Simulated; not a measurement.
Molecular dynamics of MoHBrCl4F2 (part 1 of 2)

System: MoHBrCl4F2.
Method: RKS PBE/def2-SVP.

It belongs to a series of runs on one base structure; here: dynamics from the highest image of the converged band. Figures and captions count atoms from 1; the log counts them from 0 in places.

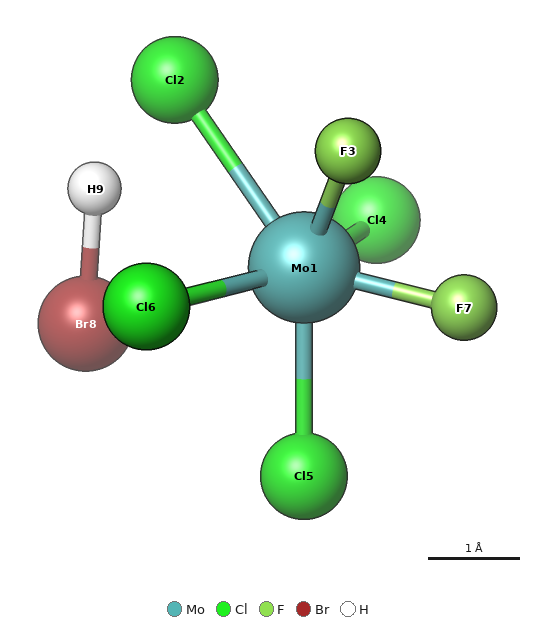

*The starting structure (ball-and-stick view, seen at a tilt; atoms are numbered from 1 in the order of the input). Sticks mark near contacts.*

**Summary**

| quantity | value |
| --- | --- |
| outcome | finished |
| mean temperature over the second half | 137 K |
| trajectory | 137 steps, 68.5 fs |
| ensemble | nve |
| temperature in the input | 300.0 K |
| time step | 0.5 fs |
| potential energy (last step) | −127384.3891 eV |
| mean-field energy (last step) | −127384.3891 eV |
| largest force (length of the vector) (last step) | 1.148 eV/Å |
| hardware | 4 threads of Arm Neoverse V2, 24 GiB of memory available, shared host |
| wall time | 7.8 min (CPU time 30 min) |
| peak memory | 0.33 GiB |

**Remarks**

The run takes a singlet; with an open-shell metal another spin state may lie lower. So short a trajectory is not equilibrated.

**The input**
```yaml
crystal:
  periodic: [false, false, false]
  atoms:
    - { symbol: Mo, position_ang: [-0.114807, 0.109341, -0.118122] }
    - { symbol: Cl, position_ang: [0.724639, 0.6137, 2.252487] }
    - { symbol: F, position_ang: [1.599428, -0.605362, -0.025666] }
    - { symbol: Cl, position_ang: [-0.060143, 2.38932, -0.184969] }
    - { symbol: Cl, position_ang: [-2.116149, -0.068909, -1.290733] }
    - { symbol: Cl, position_ang: [-0.746529, -1.86841, 0.872504] }
    - { symbol: F, position_ang: [0.486339, 0.177162, -1.882694] }
    - { symbol: Br, position_ang: [-2.413449, 1.002218, 1.845373] }
    - { symbol: H, position_ang: [-1.011729, 0.98564, 2.498221] }
basis:
  gaussian: { orbitals: def2-SVP }
hamiltonian:
  xc: pbe
md:
  timestep: 0.5
  n_steps: 137
  ensemble: nve
  temperature: 300.0
  initial_velocities: maxwell_boltzmann
  seed: 10872
```

Command:
```bash
dft run input.yaml --threads 4 --pin off --max-ram 5120MiB --backend cpu --events-out ev --progress --plain --runs-dir out
```

**Log**
```
Engine: dft, aarch64-unknown-linux-gnu
Functional definition: PBE
  parameter kappa = 0.804
  parameter beta = 0.06672455060314922
  exchange = pbe_x(kappa = kappa, mu = beta*pi^2/3)
  correlation = pbe_c(beta = beta)
1782 factors; their error is unknown
mean field evaluation 1: about -127377.4355 eV, gradient 6.1e1 eV
mean field evaluation 2: about -126986.0232 eV, gradient 3.9e2 eV
mean field evaluation 4: about -127381.7606 eV, gradient 3.7e1 eV
mean field evaluation 8: about -127384.6436 eV, gradient 4.1e0 eV
mean field evaluation 16: about -127384.5538 eV, gradient 6.8e-2 eV
mean field evaluation 32: about -127379.3486 eV, gradient 1.4e1 eV
mean field -127384.55384417 eV, -4681.2960094214 hartree, gradient 3.1e-5 eV, S^2 0.000000; 3 other end points of the search recorded, 0 dependent functions left out
the calculation of the forces begins
reference -127384.55391677 eV, -4681.2960120895 hartree; 68, 68 occupied and 100, 100 virtual orbitals, 1782 factors
md step     0: t =     0.00 fs  T =   300.0 K  F+E_penalty+E_count = -127384.55384417 eV  E_kin = 0.271446 eV  conserved = -127384.28239817 eV  (96 SCF iters)
these checks for a lower state are left out or cut short: starts, cluster_reference, orbital_swaps, neighbouring_geometries, increment
1782 factors; their error is unknown
mean field -127384.55342495 eV, -4681.2959940155 hartree, gradient 1.4e-5 eV, S^2 0.000000; 0 other end points of the search recorded, 0 dependent functions left out
the calculation of the forces begins
reference -127384.55349755 eV, -4681.2959966835 hartree; 68, 68 occupied and 100, 100 virtual orbitals, 1782 factors
md step     1: t =     0.50 fs  T =   299.5 K  F+E_penalty+E_count = -127384.55342495 eV  E_kin = 0.271022 eV  conserved = -127384.28240287 eV  (40 SCF iters)
[... from here on the SCF iterations and repeated set-up lines of each step are left out, up to the last step ...]
md step     2: t =     1.00 fs  T =   297.7 K  F+E_penalty+E_count = -127384.55179000 eV  E_kin = 0.269389 eV  conserved = -127384.28240140 eV  (40 SCF iters)
md step     3: t =     1.50 fs  T =   294.6 K  F+E_penalty+E_count = -127384.54897831 eV  E_kin = 0.266584 eV  conserved = -127384.28239432 eV  (40 SCF iters)
md step     4: t =     2.00 fs  T =   290.4 K  F+E_penalty+E_count = -127384.54512463 eV  E_kin = 0.262744 eV  conserved = -127384.28238074 eV  (40 SCF iters)
md step     5: t =     2.50 fs  T =   285.3 K  F+E_penalty+E_count = -127384.54046428 eV  E_kin = 0.258103 eV  conserved = -127384.28236134 eV  (39 SCF iters)
md step     6: t =     3.00 fs  T =   279.6 K  F+E_penalty+E_count = -127384.53531905 eV  E_kin = 0.252981 eV  conserved = -127384.28233798 eV  (39 SCF iters)
md step     7: t =     3.50 fs  T =   273.8 K  F+E_penalty+E_count = -127384.53006522 eV  E_kin = 0.247752 eV  conserved = -127384.28231344 eV  (40 SCF iters)
md step     8: t =     4.00 fs  T =   268.3 K  F+E_penalty+E_count = -127384.52508747 eV  E_kin = 0.242795 eV  conserved = -127384.28229246 eV  (40 SCF iters)
md step     9: t =     4.50 fs  T =   263.5 K  F+E_penalty+E_count = -127384.52071923 eV  E_kin = 0.238441 eV  conserved = -127384.28227792 eV  (39 SCF iters)
md step    10: t =     5.00 fs  T =   259.6 K  F+E_penalty+E_count = -127384.51719099 eV  E_kin = 0.234919 eV  conserved = -127384.28227238 eV  (39 SCF iters)
md step    11: t =     5.50 fs  T =   256.8 K  F+E_penalty+E_count = -127384.51459069 eV  E_kin = 0.232314 eV  conserved = -127384.28227687 eV  (39 SCF iters)
md step    12: t =     6.00 fs  T =   254.8 K  F+E_penalty+E_count = -127384.51284941 eV  E_kin = 0.230559 eV  conserved = -127384.28229021 eV  (39 SCF iters)
md step    13: t =     6.50 fs  T =   253.6 K  F+E_penalty+E_count = -127384.51175681 eV  E_kin = 0.229447 eV  conserved = -127384.28230987 eV  (40 SCF iters)
md step    14: t =     7.00 fs  T =   252.7 K  F+E_penalty+E_count = -127384.51100054 eV  E_kin = 0.228668 eV  conserved = -127384.28233215 eV  (40 SCF iters)
md step    15: t =     7.50 fs  T =   251.8 K  F+E_penalty+E_count = -127384.51022165 eV  E_kin = 0.227868 eV  conserved = -127384.28235372 eV  (39 SCF iters)
md step    16: t =     8.00 fs  T =   250.5 K  F+E_penalty+E_count = -127384.50907041 eV  E_kin = 0.226699 eV  conserved = -127384.28237126 eV  (39 SCF iters)
md step    17: t =     8.50 fs  T =   248.5 K  F+E_penalty+E_count = -127384.50725508 eV  E_kin = 0.224872 eV  conserved = -127384.28238292 eV  (39 SCF iters)
md step    18: t =     9.00 fs  T =   245.6 K  F+E_penalty+E_count = -127384.50457264 eV  E_kin = 0.222185 eV  conserved = -127384.28238775 eV  (40 SCF iters)
md step    19: t =     9.50 fs  T =   241.5 K  F+E_penalty+E_count = -127384.50092283 eV  E_kin = 0.218536 eV  conserved = -127384.28238646 eV  (40 SCF iters)
md step    20: t =    10.00 fs  T =   236.4 K  F+E_penalty+E_count = -127384.49630368 eV  E_kin = 0.213924 eV  conserved = -127384.28237965 eV  (40 SCF iters)
md step    21: t =    10.50 fs  T =   230.4 K  F+E_penalty+E_count = -127384.49079885 eV  E_kin = 0.208429 eV  conserved = -127384.28236936 eV  (40 SCF iters)
md step    22: t =    11.00 fs  T =   223.5 K  F+E_penalty+E_count = -127384.48455459 eV  E_kin = 0.202198 eV  conserved = -127384.28235636 eV  (39 SCF iters)
md step    23: t =    11.50 fs  T =   216.0 K  F+E_penalty+E_count = -127384.47775958 eV  E_kin = 0.195417 eV  conserved = -127384.28234225 eV  (39 SCF iters)
md step    24: t =    12.00 fs  T =   208.1 K  F+E_penalty+E_count = -127384.47062292 eV  E_kin = 0.188295 eV  conserved = -127384.28232820 eV  (40 SCF iters)
md step    25: t =    12.50 fs  T =   200.1 K  F+E_penalty+E_count = -127384.46335703 eV  E_kin = 0.181042 eV  conserved = -127384.28231538 eV  (40 SCF iters)
md step    26: t =    13.00 fs  T =   192.1 K  F+E_penalty+E_count = -127384.45616270 eV  E_kin = 0.173859 eV  conserved = -127384.28230343 eV  (40 SCF iters)
md step    27: t =    13.50 fs  T =   184.5 K  F+E_penalty+E_count = -127384.44922239 eV  E_kin = 0.166929 eV  conserved = -127384.28229348 eV  (40 SCF iters)
md step    28: t =    14.00 fs  T =   177.3 K  F+E_penalty+E_count = -127384.44269115 eV  E_kin = 0.160406 eV  conserved = -127384.28228548 eV  (40 SCF iters)
md step    29: t =    14.50 fs  T =   170.7 K  F+E_penalty+E_count = -127384.43669438 eV  E_kin = 0.154415 eV  conserved = -127384.28227961 eV  (30 SCF iters)
md step    30: t =    15.00 fs  T =   164.7 K  F+E_penalty+E_count = -127384.43132558 eV  E_kin = 0.149050 eV  conserved = -127384.28227575 eV  (30 SCF iters)
md step    31: t =    15.50 fs  T =   159.6 K  F+E_penalty+E_count = -127384.42664649 eV  E_kin = 0.144373 eV  conserved = -127384.28227393 eV  (29 SCF iters)
md step    32: t =    16.00 fs  T =   155.2 K  F+E_penalty+E_count = -127384.42268741 eV  E_kin = 0.140414 eV  conserved = -127384.28227391 eV  (29 SCF iters)
md step    33: t =    16.50 fs  T =   151.6 K  F+E_penalty+E_count = -127384.41944898 eV  E_kin = 0.137173 eV  conserved = -127384.28227566 eV  (30 SCF iters)
md step    34: t =    17.00 fs  T =   148.8 K  F+E_penalty+E_count = -127384.41690354 eV  E_kin = 0.134625 eV  conserved = -127384.28227890 eV  (30 SCF iters)
md step    35: t =    17.50 fs  T =   146.7 K  F+E_penalty+E_count = -127384.41499794 eV  E_kin = 0.132714 eV  conserved = -127384.28228377 eV  (29 SCF iters)
md step    36: t =    18.00 fs  T =   145.2 K  F+E_penalty+E_count = -127384.41365525 eV  E_kin = 0.131365 eV  conserved = -127384.28228999 eV  (40 SCF iters)
md step    37: t =    18.50 fs  T =   144.2 K  F+E_penalty+E_count = -127384.41277793 eV  E_kin = 0.130481 eV  conserved = -127384.28229720 eV  (39 SCF iters)
md step    38: t =    19.00 fs  T =   143.6 K  F+E_penalty+E_count = -127384.41225149 eV  E_kin = 0.129946 eV  conserved = -127384.28230525 eV  (39 SCF iters)
md step    39: t =    19.50 fs  T =   143.3 K  F+E_penalty+E_count = -127384.41194891 eV  E_kin = 0.129634 eV  conserved = -127384.28231455 eV  (39 SCF iters)
md step    40: t =    20.00 fs  T =   143.0 K  F+E_penalty+E_count = -127384.41173286 eV  E_kin = 0.129409 eV  conserved = -127384.28232343 eV  (39 SCF iters)
md step    41: t =    20.50 fs  T =   142.7 K  F+E_penalty+E_count = -127384.41146530 eV  E_kin = 0.129134 eV  conserved = -127384.28233173 eV  (39 SCF iters)
md step    42: t =    21.00 fs  T =   142.2 K  F+E_penalty+E_count = -127384.41101374 eV  E_kin = 0.128674 eV  conserved = -127384.28233966 eV  (39 SCF iters)
md step    43: t =    21.50 fs  T =   141.4 K  F+E_penalty+E_count = -127384.41025839 eV  E_kin = 0.127912 eV  conserved = -127384.28234636 eV  (39 SCF iters)
md step    44: t =    22.00 fs  T =   140.1 K  F+E_penalty+E_count = -127384.40910292 eV  E_kin = 0.126752 eV  conserved = -127384.28235074 eV  (39 SCF iters)
md step    45: t =    22.50 fs  T =   138.3 K  F+E_penalty+E_count = -127384.40748594 eV  E_kin = 0.125134 eV  conserved = -127384.28235242 eV  (39 SCF iters)
md step    46: t =    23.00 fs  T =   136.0 K  F+E_penalty+E_count = -127384.40539016 eV  E_kin = 0.123039 eV  conserved = -127384.28235067 eV  (39 SCF iters)
md step    47: t =    23.50 fs  T =   133.2 K  F+E_penalty+E_count = -127384.40285185 eV  E_kin = 0.120507 eV  conserved = -127384.28234534 eV  (39 SCF iters)
md step    48: t =    24.00 fs  T =   130.0 K  F+E_penalty+E_count = -127384.39996498 eV  E_kin = 0.117629 eV  conserved = -127384.28233635 eV  (114 SCF iters)
md step    49: t =    24.50 fs  T =   126.6 K  F+E_penalty+E_count = -127384.39688036 eV  E_kin = 0.114556 eV  conserved = -127384.28232395 eV  (38 SCF iters)
md step    50: t =    25.00 fs  T =   123.2 K  F+E_penalty+E_count = -127384.39379792 eV  E_kin = 0.111488 eV  conserved = -127384.28230961 eV  (38 SCF iters)
md step    51: t =    25.50 fs  T =   120.1 K  F+E_penalty+E_count = -127384.39094858 eV  E_kin = 0.108654 eV  conserved = -127384.28229472 eV  (40 SCF iters)
md step    52: t =    26.00 fs  T =   117.5 K  F+E_penalty+E_count = -127384.38857078 eV  E_kin = 0.106290 eV  conserved = -127384.28228104 eV  (40 SCF iters)
md step    53: t =    26.50 fs  T =   115.6 K  F+E_penalty+E_count = -127384.38688174 eV  E_kin = 0.104611 eV  conserved = -127384.28227043 eV  (39 SCF iters)
md step    54: t =    27.00 fs  T =   114.7 K  F+E_penalty+E_count = -127384.38604876 eV  E_kin = 0.103784 eV  conserved = -127384.28226452 eV  (30 SCF iters)
md step    55: t =    27.50 fs  T =   114.8 K  F+E_penalty+E_count = -127384.38616544 eV  E_kin = 0.103901 eV  conserved = -127384.28226409 eV  (30 SCF iters)
md step    56: t =    28.00 fs  T =   116.0 K  F+E_penalty+E_count = -127384.38723866 eV  E_kin = 0.104969 eV  conserved = -127384.28226919 eV  (30 SCF iters)
md step    57: t =    28.50 fs  T =   118.2 K  F+E_penalty+E_count = -127384.38918778 eV  E_kin = 0.106909 eV  conserved = -127384.28227895 eV  (30 SCF iters)
md step    58: t =    29.00 fs  T =   121.1 K  F+E_penalty+E_count = -127384.39185715 eV  E_kin = 0.109565 eV  conserved = -127384.28229204 eV  (39 SCF iters)
md step    59: t =    29.50 fs  T =   124.6 K  F+E_penalty+E_count = -127384.39503798 eV  E_kin = 0.112731 eV  conserved = -127384.28230651 eV  (39 SCF iters)
md step    60: t =    30.00 fs  T =   128.4 K  F+E_penalty+E_count = -127384.39849666 eV  E_kin = 0.116176 eV  conserved = -127384.28232097 eV  (39 SCF iters)
md step    61: t =    30.50 fs  T =   132.3 K  F+E_penalty+E_count = -127384.40200109 eV  E_kin = 0.119668 eV  conserved = -127384.28233340 eV  (39 SCF iters)
md step    62: t =    31.00 fs  T =   135.9 K  F+E_penalty+E_count = -127384.40534551 eV  E_kin = 0.123002 eV  conserved = -127384.28234311 eV  (39 SCF iters)
md step    63: t =    31.50 fs  T =   139.3 K  F+E_penalty+E_count = -127384.40836557 eV  E_kin = 0.126016 eV  conserved = -127384.28234952 eV  (39 SCF iters)
md step    64: t =    32.00 fs  T =   142.1 K  F+E_penalty+E_count = -127384.41094711 eV  E_kin = 0.128594 eV  conserved = -127384.28235290 eV  (39 SCF iters)
md step    65: t =    32.50 fs  T =   144.4 K  F+E_penalty+E_count = -127384.41302614 eV  E_kin = 0.130673 eV  conserved = -127384.28235313 eV  (39 SCF iters)
md step    66: t =    33.00 fs  T =   146.1 K  F+E_penalty+E_count = -127384.41458578 eV  E_kin = 0.132235 eV  conserved = -127384.28235099 eV  (39 SCF iters)
md step    67: t =    33.50 fs  T =   147.3 K  F+E_penalty+E_count = -127384.41564758 eV  E_kin = 0.133300 eV  conserved = -127384.28234710 eV  (39 SCF iters)
md step    68: t =    34.00 fs  T =   148.0 K  F+E_penalty+E_count = -127384.41626251 eV  E_kin = 0.133921 eV  conserved = -127384.28234200 eV  (40 SCF iters)
md step    69: t =    34.50 fs  T =   148.3 K  F+E_penalty+E_count = -127384.41650258 eV  E_kin = 0.134166 eV  conserved = -127384.28233674 eV  (39 SCF iters)
md step    70: t =    35.00 fs  T =   148.2 K  F+E_penalty+E_count = -127384.41645079 eV  E_kin = 0.134120 eV  conserved = -127384.28233074 eV  (39 SCF iters)
md step    71: t =    35.50 fs  T =   148.0 K  F+E_penalty+E_count = -127384.41619748 eV  E_kin = 0.133873 eV  conserved = -127384.28232484 eV  (40 SCF iters)
md step    72: t =    36.00 fs  T =   147.6 K  F+E_penalty+E_count = -127384.41583308 eV  E_kin = 0.133514 eV  conserved = -127384.28231910 eV  (40 SCF iters)
md step    73: t =    36.50 fs  T =   147.1 K  F+E_penalty+E_count = -127384.41544542 eV  E_kin = 0.133132 eV  conserved = -127384.28231386 eV  (40 SCF iters)
md step    74: t =    37.00 fs  T =   146.8 K  F+E_penalty+E_count = -127384.41511660 eV  E_kin = 0.132807 eV  conserved = -127384.28230917 eV  (40 SCF iters)
md step    75: t =    37.50 fs  T =   146.6 K  F+E_penalty+E_count = -127384.41492161 eV  E_kin = 0.132616 eV  conserved = -127384.28230536 eV  (39 SCF iters)
md step    76: t =    38.00 fs  T =   146.6 K  F+E_penalty+E_count = -127384.41492604 eV  E_kin = 0.132624 eV  conserved = -127384.28230203 eV  (39 SCF iters)
md step    77: t =    38.50 fs  T =   146.9 K  F+E_penalty+E_count = -127384.41518603 eV  E_kin = 0.132887 eV  conserved = -127384.28229920 eV  (40 SCF iters)
md step    78: t =    39.00 fs  T =   147.5 K  F+E_penalty+E_count = -127384.41574702 eV  E_kin = 0.133450 eV  conserved = -127384.28229714 eV  (40 SCF iters)
md step    79: t =    39.50 fs  T =   148.5 K  F+E_penalty+E_count = -127384.41664206 eV  E_kin = 0.134346 eV  conserved = -127384.28229594 eV  (39 SCF iters)
md step    80: t =    40.00 fs  T =   149.9 K  F+E_penalty+E_count = -127384.41789062 eV  E_kin = 0.135595 eV  conserved = -127384.28229582 eV  (40 SCF iters)
md step    81: t =    40.50 fs  T =   151.6 K  F+E_penalty+E_count = -127384.41949633 eV  E_kin = 0.137200 eV  conserved = -127384.28229667 eV  (40 SCF iters)
md step    82: t =    41.00 fs  T =   153.8 K  F+E_penalty+E_count = -127384.42144565 eV  E_kin = 0.139147 eV  conserved = -127384.28229881 eV  (39 SCF iters)
md step    83: t =    41.50 fs  T =   156.3 K  F+E_penalty+E_count = -127384.42370487 eV  E_kin = 0.141402 eV  conserved = -127384.28230240 eV  (40 SCF iters)
md step    84: t =    42.00 fs  T =   159.0 K  F+E_penalty+E_count = -127384.42621781 eV  E_kin = 0.143910 eV  conserved = -127384.28230765 eV  (40 SCF iters)
md step    85: t =    42.50 fs  T =   162.0 K  F+E_penalty+E_count = -127384.42890334 eV  E_kin = 0.146589 eV  conserved = -127384.28231471 eV  (39 SCF iters)
md step    86: t =    43.00 fs  T =   165.0 K  F+E_penalty+E_count = -127384.43165364 eV  E_kin = 0.149330 eV  conserved = -127384.28232366 eV  (39 SCF iters)
md step    87: t =    43.50 fs  T =   168.0 K  F+E_penalty+E_count = -127384.43433352 eV  E_kin = 0.151999 eV  conserved = -127384.28233447 eV  (39 SCF iters)
md step    88: t =    44.00 fs  T =   170.7 K  F+E_penalty+E_count = -127384.43678153 eV  E_kin = 0.154435 eV  conserved = -127384.28234648 eV  (39 SCF iters)
md step    89: t =    44.50 fs  T =   172.9 K  F+E_penalty+E_count = -127384.43881632 eV  E_kin = 0.156456 eV  conserved = -127384.28235996 eV  (39 SCF iters)
md step    90: t =    45.00 fs  T =   174.5 K  F+E_penalty+E_count = -127384.44024343 eV  E_kin = 0.157870 eV  conserved = -127384.28237359 eV  (39 SCF iters)
md step    91: t =    45.50 fs  T =   175.2 K  F+E_penalty+E_count = -127384.44087104 eV  E_kin = 0.158485 eV  conserved = -127384.28238567 eV  (39 SCF iters)
md step    92: t =    46.00 fs  T =   174.8 K  F+E_penalty+E_count = -127384.44053200 eV  E_kin = 0.158137 eV  conserved = -127384.28239531 eV  (40 SCF iters)
md step    93: t =    46.50 fs  T =   173.2 K  F+E_penalty+E_count = -127384.43910739 eV  E_kin = 0.156707 eV  conserved = -127384.28240013 eV  (39 SCF iters)
md step    94: t =    47.00 fs  T =   170.4 K  F+E_penalty+E_count = -127384.43655717 eV  E_kin = 0.154159 eV  conserved = -127384.28239826 eV  (39 SCF iters)
md step    95: t =    47.50 fs  T =   166.4 K  F+E_penalty+E_count = -127384.43294684 eV  E_kin = 0.150558 eV  conserved = -127384.28238846 eV  (40 SCF iters)
md step    96: t =    48.00 fs  T =   161.5 K  F+E_penalty+E_count = -127384.42846517 eV  E_kin = 0.146095 eV  conserved = -127384.28237041 eV  (40 SCF iters)
md step    97: t =    48.50 fs  T =   155.9 K  F+E_penalty+E_count = -127384.42342545 eV  E_kin = 0.141080 eV  conserved = -127384.28234547 eV  (40 SCF iters)
md step    98: t =    49.00 fs  T =   150.2 K  F+E_penalty+E_count = -127384.41824243 eV  E_kin = 0.135926 eV  conserved = -127384.28231677 eV  (39 SCF iters)
md step    99: t =    49.50 fs  T =   144.9 K  F+E_penalty+E_count = -127384.41338290 eV  E_kin = 0.131094 eV  conserved = -127384.28228866 eV  (39 SCF iters)
md step   100: t =    50.00 fs  T =   140.4 K  F+E_penalty+E_count = -127384.40929564 eV  E_kin = 0.127029 eV  conserved = -127384.28226647 eV  (39 SCF iters)
md step   101: t =    50.50 fs  T =   137.1 K  F+E_penalty+E_count = -127384.40633192 eV  E_kin = 0.124077 eV  conserved = -127384.28225470 eV  (39 SCF iters)
md step   102: t =    51.00 fs  T =   135.3 K  F+E_penalty+E_count = -127384.40467725 eV  E_kin = 0.122421 eV  conserved = -127384.28225594 eV  (39 SCF iters)
md step   103: t =    51.50 fs  T =   134.9 K  F+E_penalty+E_count = -127384.40431198 eV  E_kin = 0.122042 eV  conserved = -127384.28227005 eV  (40 SCF iters)
```
